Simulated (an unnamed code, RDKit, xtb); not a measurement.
# AlSiH3SeF: a search for the lowest isomer

Task: start from the formula AlSiH3SeF (odd number of electrons), draw up candidate structures, narrow them down in stages, and characterise the one that lies lowest at 298.15 K.

Plan: many cheap relaxations first (GFN2-xTB), then density-functional screening, relaxation at B3LYP/6-31G*, vibrations and a final energy. The numbers are computed, not measured.

2 further runs of the same task are left out: 2 set aside as unsound or not needed.

## 1. Possible bonding patterns

A program enumerates the bonding patterns with one Lewis structure each (two rings at most, one unusual centre or charged pair), with their diastereomers. O–O, O–halogen and N–halogen bonds and N–N–N chains are not drawn. That gives 62 candidates.

c001 [F][Al][SeH]=[SiH2]; c036 F/[Si]=[Se+]\[AlH3-]; c040 F/[Se]=[Si+]\[AlH3-]; c048 [F][Al@H-]([SiH2+])[Se]; c053 F[SiH2][AlH][Se]; c071 F[Se][SiH2][AlH]; c078 F[Si+]([AlH3-])[Se]; c084 [F][Al][SiH2][SeH]; c096 F/[SiH]=[SeH]\[AlH]; c122 F[Se][AlH][SiH2]; c137 F[Si-]([AlH])[SeH2+]; c146 F[Se@H]([Al])[SiH2]; c147 F/[Si]=[SeH]\[AlH2]; c154 F[Si]1[AlH2-][SeH+]1; c173 F[Si@H]([AlH2])[Se]; c225 F/[SeH]=[SiH]/[AlH]; c233 F/[Si]=[Se+]/[AlH3-]; c261 F[Se@]([AlH2])=[SiH]; c294 [F][Al]([SiH])[SeH2]; c304 [F][AlH2-][SiH+][Se]; c312 F[Se]1[AlH][SiH2]1; c365 [F][AlH][SiH][SeH]; c368 F[SiH2][SeH][Al]; c372 F[Se]([Al])[SiH3]; c389 [F][Al]1[SiH2][SeH]1; c394 [F][AlH2-][Se+]=[SiH]; c397 F/[Si]=[SeH]/[AlH2]; c406 F/[SiH]=[SeH]/[AlH]; c419 [F][Al]([SiH3])[Se]; c439 [F][AlH2-][Si+]=[SeH]; c456 F[SiH][Se][AlH2]; c460 F/[SeH]=[SiH]\[AlH]; c470 F[SeH][SiH2][Al]; c503 [F][AlH][Si][SeH2]; c605 F[SeH][AlH][SiH]; c620 F[Se@+]1[AlH2-][SiH]1; c621 F[SiH+][AlH2-][Se]; c625 F[Si@@H]1[AlH][SeH]1; c653 F[Se][SiH][AlH2]; c658 F[SiH2][Al][SeH]; and 22 more.

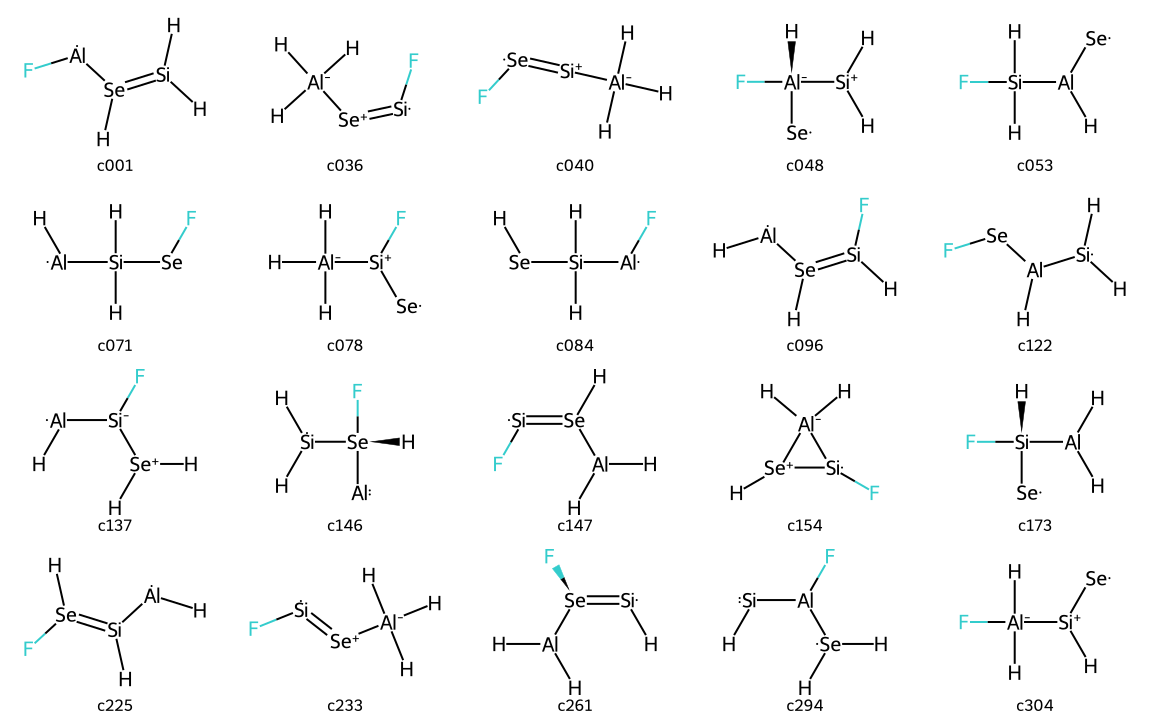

Structural formulas of the candidates (the first 20).

Candidates are built by distance geometry, with a force field where one applies, in up to four conformers (letters a to d). 10 starts with atoms placed at random are added, to find patterns that the rules miss.

## 2. Cheap relaxation of all starts

All 90 starts are relaxed the same way. One of them, c304a (enumerated, embedded by distance geometry and UFF), in full:

start.xyz

```xyz
7
c304a
Al    -1.096974    -1.747005     1.451630
F     -2.588516    -1.298217     0.535728
Se     0.039625     2.075671     1.982883
Si    -0.437548    -0.010912     2.854300
H      0.076514    -2.059041     0.406402
H     -1.349544    -3.036484     2.322069
H     -0.413174    -0.180159     4.308191
```

Command:

```sh
$ xtb start.xyz --gfn 2 --opt --uhf 1
```

The program printed, cut to the lines that bear on the results:

```text
* xtb version 6.7.1
[...]
          :  # basis functions                  37          :
[...]
          :  # electrons                        23          :
[...]
          :  Hamiltonian                  GFN2-xTB          :
[...]
          :  net charge                          0          :
          :  unpaired electrons                  1          :
[...]
   *** convergence criteria satisfied after 20 iterations ***
[...]
   *** GEOMETRY OPTIMIZATION CONVERGED AFTER 22 ITERATIONS ***
[...]
   *** convergence criteria satisfied after 3 iterations ***
[...]
         ::                     SUMMARY                     ::
         :::::::::::::::::::::::::::::::::::::::::::::::::::::
         :: total energy             -12.344517464778 Eh    ::
         :: gradient norm              0.000182584667 Eh/a0 ::
         :: HOMO-LUMO gap              1.873310042066 eV    ::
         ::.................................................::
         :: SCC energy               -12.397762066275 Eh    ::
         :: -> isotropic ES            0.057748965037 Eh    ::
         :: -> anisotropic ES         -0.001834998594 Eh    ::
         :: -> anisotropic XC         -0.010601433840 Eh    ::
         :: -> dispersion             -0.005204470379 Eh    ::
         :: repulsion energy           0.053244601497 Eh    ::
         :: add. restraining           0.000000000000 Eh    ::
         :: total charge               0.000000000000 e     ::
         :::::::::::::::::::::::::::::::::::::::::::::::::::::
[...]
        12        1.0000           -0.3804665             -10.3530 (HOMO)
        13                         -0.3116236              -8.4797 (LUMO)
[...]
          | TOTAL ENERGY              -12.344517464778 Eh   |
          | GRADIENT NORM               0.000182584667 Eh/α |
          | HOMO-LUMO GAP               1.873310042066 eV   |
           -------------------------------------------------
[...]
```

## 3. What the search left

89 of the 90 relaxations converged; 28 ended on a minimum already found. 61 distinct structures remain, the lowest 22 here:

| label | start | SMILES after | spin | energy (kcal/mol) | note |
| --- | --- | --- | --- | --- | --- |
| c048a | drawn and random | [F][AlH]1[SiH2][Se]1 ‡ | doublet | 0.0 | bonds changed |
| c653b | drawn | [F][AlH2][SiH][Se] ‡ | doublet | 3.3 | bonds changed |
| c439a | drawn | [F][AlH2][SiH][Se] ‡ | doublet | 3.5 | bonds changed |
| c304b | drawn | [F][AlH2][SiH][Se] ‡ | doublet | 3.5 |  |
| c322 | random | [F][AlH2][SiH][Se] ‡ | doublet | 3.6 |  |
| c728a | drawn | [F][AlH][Se][SiH2] | doublet | 4.7 | bonds changed |
| c892a | drawn | [F][AlH][Se][SiH2] | doublet | 5.0 |  |
| c394a | drawn | [F][AlH2]1[SiH][Se]1 ‡ | doublet | 6.1 |  |
| c456a | drawn | [F][AlH2]1[SiH][Se]1 ‡ | doublet | 6.2 | bonds changed |
| c261a | drawn | [F][AlH2]1[SiH][Se]1 ‡ | doublet | 6.2 | bonds changed |
| c419a | drawn | [F][Al]([SiH3])[Se] | doublet | 8.5 |  |
| c994a | drawn | [F][Al]([SiH3])[Se] | doublet | 8.5 | bonds changed |
| c372a | drawn | [F][Al][Se][SiH3] | doublet | 8.8 | bonds changed |
| c122a | drawn | [F][AlH]([SiH2])[Se] ‡ | doublet | 15.7 | bonds changed |
| c621a | drawn and random | [F][SiH]1[AlH2][Se]1 ‡ | doublet | 22.4 | bonds changed |
| c811a | drawn | [F][AlH2][Si][SeH] ‡ | doublet | 22.8 | bonds changed |
| c711a | drawn | [F][AlH]1[SiH][SeH]1 ‡ | doublet | 24.2 | bonds changed |
| c999 | random | [F][AlH]1[SiH][SeH]1 ‡ | doublet | 25.0 |  |
| c027 | random and drawn | [F][AlH]1[SiH][SeH]1 ‡ | doublet | 25.3 |  |
| c978a | drawn | [F][AlH2]1[Si][SeH]1 ‡ | doublet | 25.5 | bonds changed |
| c365a | drawn | [F][AlH][SiH][SeH] | doublet | 26.3 |  |
| c135 | random | [F][AlH]1[Si][Se]1.[H][H] ‡ | doublet | 26.5 | fell apart |

‡ marks the bonded skeleton alone, with all bonds drawn single: no Lewis structure was assigned that passes a check against the bond lengths.

GFN2-xTB has no spin polarisation, so it can't rank spin states and is rough for open shells.

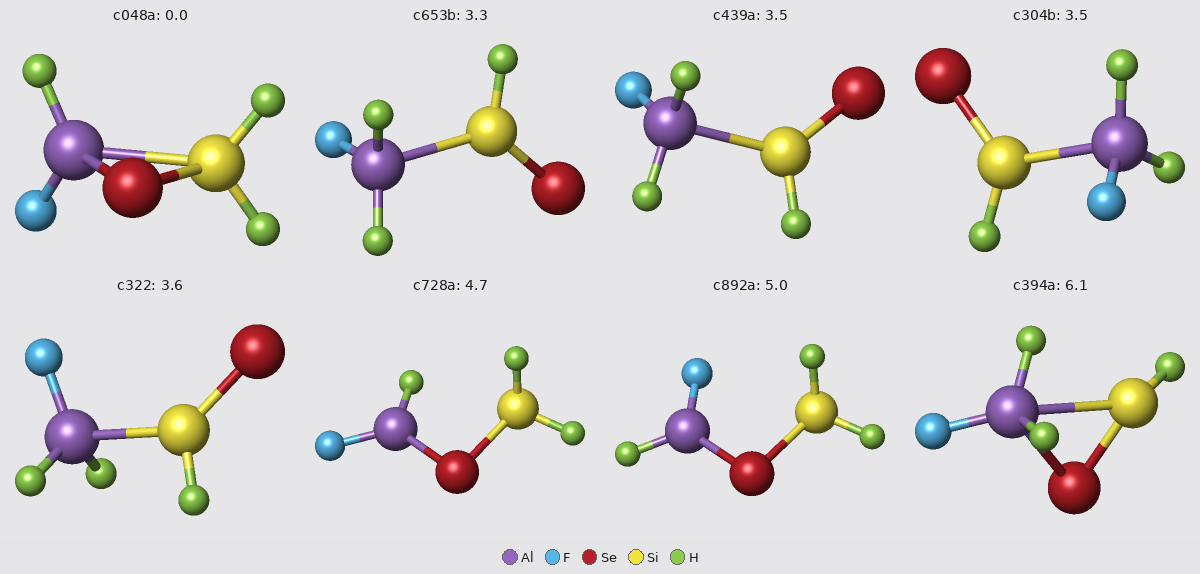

The 8 lowest minima that did not fall apart, with their GFN2-xTB energies in kcal/mol.

## 4. Screening with a density functional

A choice of the minima (the low ones first, few conformers of a pattern, up to a cap) and the lowest that fell apart get a single point at r2SCAN-D4/def2-SVP on the tight-binding geometry, and one at HF/STO-3G for comparison. Within 40 kcal/mol but not screened, among others: c304b, c322, c261a, c027, c365a, c078a, c760a, c036a, c053a, c621b and 7 more. The first, c048a:

input.yaml

```yaml
crystal:
  periodic: [false, false, false]
  atoms:
    - symbol: Al
      position_ang: [-1.839222, 0.429520, 0.764490]
    - symbol: F
      position_ang: [-1.901374, 0.171196, -0.863202]
    - symbol: Se
      position_ang: [-3.785555, 0.686305, 2.122029]
    - symbol: Si
      position_ang: [-2.851289, -1.415065, 2.188579]
    - symbol: H
      position_ang: [-0.564096, 1.109710, 1.245749]
    - symbol: H
      position_ang: [-3.764138, -2.474368, 1.730862]
    - symbol: H
      position_ang: [-2.393153, -1.785975, 3.535021]
basis:
  gaussian:
    orbitals: def2-SVP
magnetization:
  spin_polarized: true
  initial_magnetization: 1
hamiltonian:
  xc: {name: r2SCAN}
  dispersion: d4
scf:
  lower_state_search: off
```

Command:

```sh
$ dft run input.yaml --threads 2 --pin off --max-ram 4350MiB --events-out events.jsonl --progress --plain --runs-dir runs
```

The program printed, cut to the lines that bear on the results:

```text
Warning: RAYON_NUM_THREADS=2 ignored (pool sized by the plan → 2); use --threads N
Functional definition: r2SCAN
  name "r2SCAN"
[...]
1057 factors; their error is unknown
[...]
mean field -82574.74193366 eV, -3034.5657948918 hartree, gradient 6.0e-6 eV, S^2 0.754347; 0 other end points of the search recorded, 0 dependent functions left out
reference -82574.74194737 eV, -3034.5657953956 hartree; 37, 36 occupied and 60, 61 virtual orbitals, 1057 factors
Total energy: -82574.78181471 eV, -3034.5672604933 hartree
Checks for a lower state left out: stability, starts, cluster_reference, orbital_swaps, neighbouring_geometries, increment
```

It took 3 s on 2 threads of Arm Neoverse V2, shared host.

Relative energies in kcal/mol, each column from its lowest structure that stays in one piece:

| label | SMILES | spin | GFN2-xTB | HF/STO-3G | r2SCAN-D4/def2-SVP |
| --- | --- | --- | --- | --- | --- |
| c372a | [F][Al][Se][SiH3] | doublet | 8.8 | 4.9 | 0.0 |
| c728a | [F][AlH][Se][SiH2] | doublet | 4.7 | 5.3 | 6.5 |
| c892a | [F][AlH][Se][SiH2] | doublet | 5.0 | 6.3 | 6.9 |
| c048a | [F][AlH]1[SiH2][Se]1 ‡ | doublet | 0.0 | 16.2 | 7.2 |
| c419a | [F][Al]([SiH3])[Se] | doublet | 8.5 | 0.0 | 12.2 |
| c994a | [F][Al]([SiH3])[Se] | doublet | 8.5 | 0.2 | 12.3 |
| c711a | [F][AlH]1[SiH][SeH]1 ‡ | doublet | 24.2 | 40.6 | 25.6 |
| c621a | [F][SiH]1[AlH2][Se]1 ‡ | doublet | 22.4 | 34.4 | 26.5 |
| c999 | [F][AlH]1[SiH][SeH]1 ‡ | doublet | 25.0 | 43.7 | 28.9 |
| c135 | [F][AlH]1[Si][Se]1.[H][H] ‡ | doublet | 26.5 | 73.0 | 38.1 |
| c394a | [F][AlH2]1[SiH][Se]1 ‡ | doublet | 6.1 | 69.1 | 38.2 |
| c456a | [F][AlH2]1[SiH][Se]1 ‡ | doublet | 6.2 | 68.6 | 40.2 |
| c653b | [F][AlH2][SiH][Se] ‡ | doublet | 3.3 | 60.6 | 44.9 |
| c439a | [F][AlH2][SiH][Se] ‡ | doublet | 3.5 | 60.3 | 45.2 |
| c811a | [F][AlH2][Si][SeH] ‡ | doublet | 22.8 | 65.5 | 52.4 |
| c978a | [F][AlH2]1[Si][SeH]1 ‡ | doublet | 25.5 | 66.6 | 55.1 |
| c122a | [F][AlH]([SiH2])[Se] ‡ | doublet | 15.7 | 47.6 | 56.9 |

‡ marks the bonded skeleton alone, with all bonds drawn single: no Lewis structure was assigned that passes a check against the bond lengths.

Measured from c372a, GFN2-xTB misplaces c439a by 51 kcal/mol against r2SCAN-D4/def2-SVP, so minima dropped on its energies alone could hide the lowest isomer.

## 5. Third filter: density-functional geometries

6 candidates are relaxed at B3LYP/6-31G* (chosen among the lowest in one piece). The first, c372a:

input.yaml

```yaml
basis:
  gaussian: {orbitals: 6-31G_st_-spherical.json}
crystal:
  periodic: [false, false, false]
  atoms:
    - {symbol: Al, position_ang: [-2.776974, -3.469945, 0.023834]}
    - {symbol: F, position_ang: [-1.451177, -3.768191, -0.929420]}
    - {symbol: Se, position_ang: [-2.903327, -1.728524, 1.641641]}
    - {symbol: Si, position_ang: [-0.817398, -0.776056, 1.482545]}
    - {symbol: H, position_ang: [-1.025484, 0.556836, 0.928019]}
    - {symbol: H, position_ang: [0.021337, -1.606622, 0.622998]}
    - {symbol: H, position_ang: [-0.322305, -0.725291, 2.852772]}
magnetization: {spin_polarized: true, initial_magnetization: 1}
hamiltonian: {xc: {name: B3LYP}}
relax: {f_tol: 0.003}
```

The basis set 6-31G* is read from a file made from the Basis Set Exchange's data (not shown).

Command:

```sh
$ dft run input.yaml --threads 2 --pin off --max-ram 4350MiB --events-out events.jsonl --progress --plain --runs-dir runs
```

The program printed, cut to the lines that bear on the results:

```text
Warning: RAYON_NUM_THREADS=2 ignored (pool sized by the plan → 2); use --threads N
[...]
Functional definition: B3LYP
  name "B3LYP"
[...]
923 factors; integrals over basis functions are off by at most 6.9e-4 eV
[...]
mean field -82585.30222853 eV, -3034.9538785699 hartree, gradient 5.5e-5 eV, S^2 0.752364; 0 other end points of the search recorded, 0 dependent functions left out
[...]
Atom 2 at    -2.755573    -2.157135     2.001343 Å, force    -0.000620    -0.000362     0.000093 eV/Å
Atom 3 at    -0.811792    -0.991026     1.512295 Å, force     0.000901     0.000547    -0.000183 eV/Å
Atom 4 at    -0.998213    -0.092186     0.347472 Å, force     0.000096    -0.000050     0.000102 eV/Å
Atom 5 at     0.322171    -1.911913     1.256142 Å, force    -0.000237     0.000129    -0.000049 eV/Å
Atom 6 at    -0.527627    -0.179985     2.723621 Å, force    -0.000149    -0.000183    -0.000022 eV/Å
Dipole moment:    -0.069015    -0.078395    -0.057013 e Å
```

Wall time 64 s (2 threads of Arm Neoverse V2, shared host).

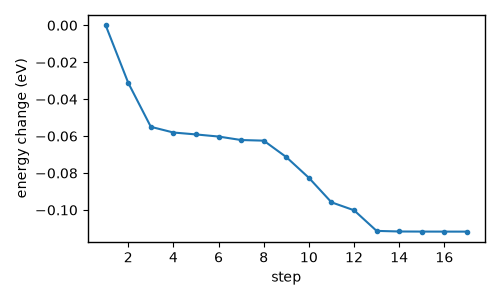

Energy along the run, all evaluated steps.

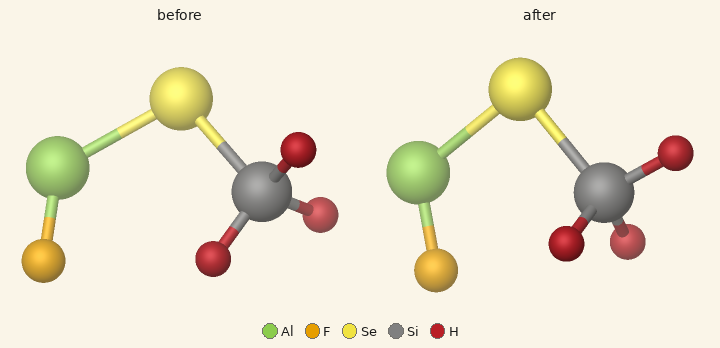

Before and after, at one scale.

After the run. Bond lengths: Al1–F2 1.670 Å, Al1–Se3 2.358 Å, Se3–Si4 2.319 Å, Si4–H5 1.483 Å, Si4–H6 1.483 Å, Si4–H7 1.485 Å. Angles: F2–Al1–Se3 115.4°, Al1–Se3–Si4 95.3°, Se3–Si4–H5 111.4°, Se3–Si4–H6 111.4°, Se3–Si4–H7 105.2°, H5–Si4–H6 109.7°, H5–Si4–H7 109.5°, H6–Si4–H7 109.5°.

## 6. The relaxed candidates

| label | spin | r2SCAN-D4/def2-SVP (kcal/mol) | B3LYP/6-31G*, relaxed (kcal/mol) | time | note |
| --- | --- | --- | --- | --- | --- |
| c372a | doublet | 0.0 | 0.0 | 64 s |  |
| c892a | doublet | 6.9 | 6.9 | 56 s |  |
| c419a | doublet | 12.2 | 7.0 | 2.5 min |  |
| c994a | doublet | 12.3 | 7.0 | 1.9 min | same minimum as c419a |
| c728a | doublet | 6.5 | 7.6 | 83 s |  |
| c048a | doublet | 7.2 | 7.9 | 52 s |  |

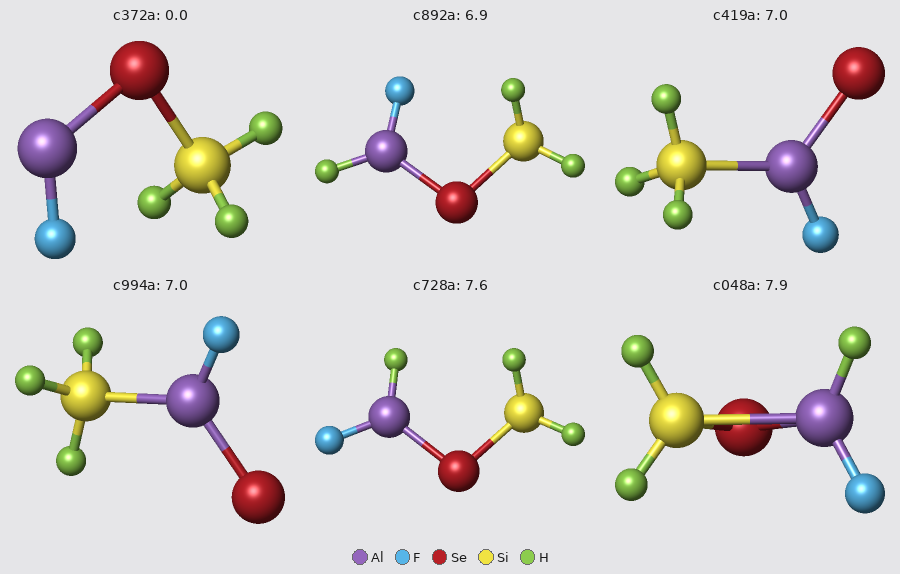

The relaxed structures, with energies at B3LYP/6-31G* in kcal/mol.

## 7. Harmonic analysis of the finalists

The lowest few in one piece go on as finalists (c048a drops out). Harmonic vibrations at B3LYP/6-31G* test each finalist and give the zero-point energy and the thermal terms. The first, c372a:

input.yaml

```yaml
crystal:
  periodic: [false, false, false]
  atoms:
    - symbol: Al
      position_ang: [-2.867312, -3.271834, -0.073458]
    - symbol: F
      position_ang: [-1.636983, -2.913715, -1.145026]
    - symbol: Se
      position_ang: [-2.755573, -2.157135, 2.001343]
    - symbol: Si
      position_ang: [-0.811792, -0.991026, 1.512295]
    - symbol: H
      position_ang: [-0.998213, -0.092186, 0.347472]
    - symbol: H
      position_ang: [0.322171, -1.911913, 1.256142]
    - symbol: H
      position_ang: [-0.527627, -0.179985, 2.723621]
basis:
  gaussian: {orbitals: 6-31G_st_-spherical.json}
magnetization: {spin_polarized: true, initial_magnetization: 1}
hamiltonian: {xc: {name: B3LYP}}
phonons: {}
scf: {lower_state_search: off}
```

The basis set 6-31G* is read from a file made from the Basis Set Exchange's data (not shown).

Command:

```sh
$ dft run input.yaml --threads 2 --pin off --max-ram 4350MiB --events-out events.jsonl --progress --plain --runs-dir runs
```

The program printed, cut to the lines that bear on the results:

```text
Warning: RAYON_NUM_THREADS=2 ignored (pool sized by the plan → 2); use --threads N
Functional definition: B3LYP
  name "B3LYP"
[...]
923 factors; integrals over basis functions are off by at most 6.9e-4 eV
[...]
mean field -82585.41396025 eV, -3034.9579846350 hartree, gradient 7.0e-6 eV, S^2 0.752200; 0 other end points of the search recorded, 0 dependent functions left out
[...]
Atom 5 at     0.322171    -1.911913     1.256142 Å, force    -0.000128     0.000222    -0.000034 eV/Å
Atom 6 at    -0.527627    -0.179985     2.723621 Å, force    -0.000138    -0.000176    -0.000033 eV/Å
Dipole moment:    -0.069012    -0.078393    -0.057012 e Å
Vibrations: 78.73 86.59 138.62 185.72 351.23 376.59 602.88 604.65 824.46 927.81 951.33 956.01 2257.12 2273.62 2279.19 cm⁻¹, zero-point energy 0.799359 eV
Checks for a lower state left out: stability, starts, cluster_reference, orbital_swaps, neighbouring_geometries, increment
```

It took 1.7 min on 2 threads of Arm Neoverse V2, shared host.

## 8. Zero-point energy and free-energy terms

At 298.15 K and 1 atm, ideal gas, rigid rotor and harmonic oscillator:

| label | SMILES | spin | point group | lowest mode (cm⁻¹) | zero-point (kcal/mol) | G − E (kcal/mol) |
| --- | --- | --- | --- | --- | --- | --- |
| c372a | [F][Al][Se][SiH3] | doublet | Cs | 79 | 18.4 | -2.6 |
| c892a | [F][AlH][Se][SiH2] | doublet | C1 | 77 | 16.9 | -4.6 |
| c419a | [F][Al]([SiH3])[Se] | doublet | Cs | 37 | 17.8 | -4.0 |
| c728a | [F][AlH][Se][SiH2] | doublet | C1 | 58 | 16.8 | -5.1 |

Chiral structures get −RT ln 2 for their mirror image.

## 9. Energies at the top level

Single points at CCSD(T)/def2-SVP + MP2/def2-TZVPP - MP2/def2-SVP on the refined geometries decide the order.

c372a, CCSD(T)/def2-SVP:

Changes to input.yaml since step 7:

```diff
@@ -18,6 +18,11 @@
 basis:
-  gaussian: {orbitals: 6-31G_st_-spherical.json}
-magnetization: {spin_polarized: true, initial_magnetization: 1}
-hamiltonian: {xc: {name: B3LYP}}
-phonons: {}
-scf: {lower_state_search: off}
+  gaussian:
+    orbitals: def2-SVP
+magnetization:
+  spin_polarized: true
+  initial_magnetization: 1
+correlation:
+  method: ccsd_t
+  frozen_orbitals: {H: 0, Se: 9, Si: 5, Al: 5, F: 1}
+scf:
+  omitted_lower_state_checks: [cluster_reference]
```

Command:

```sh
$ dft run input.yaml --threads 2 --pin off --max-ram 4350MiB --events-out events.jsonl --progress --plain --runs-dir runs
```

The program printed, cut to the lines that bear on the results:

```text
Warning: RAYON_NUM_THREADS=2 ignored (pool sized by the plan → 2); use --threads N
Functional definition: HF
  name "HF"
[...]
912 factors; integrals over basis functions are off by at most 1.2e-3 eV
[...]
mean field -82489.93893530 eV, -3031.4493421834 hartree, gradient 9.3e-7 eV, S^2 0.755062; 0 other end points of the search recorded, 0 dependent functions left out
20 core orbitals not correlated: weight in the atoms' cores, before any rotation towards them, 1.000 or more for the frozen orbitals, at most 0.000 for the correlated occupied ones
reference -82489.93893530 eV, -3031.4493421834 hartree; 17, 16 occupied and 60, 61 virtual orbitals, 912 factors
second order -15.29472538 eV of doubles, -0.00000000 eV of singles
cycle   1  -15.55363199 eV  change   -2.6e-1 eV  update   9.8e-2
[...]
cycle  11  -16.06034774 eV  change   -1.0e-5 eV  update   1.4e-5
perturbative correction -0.37878737 eV, -0.0139201791 hartree
Total energy: -82506.37807040 eV, -3032.0534692556 hartree
Checks for a lower state left out: cluster_reference
```

Wall time 21 s (2 threads of Arm Neoverse V2, shared host); peak memory 0.65 GiB.

(Part 1 of 2 ends here.)
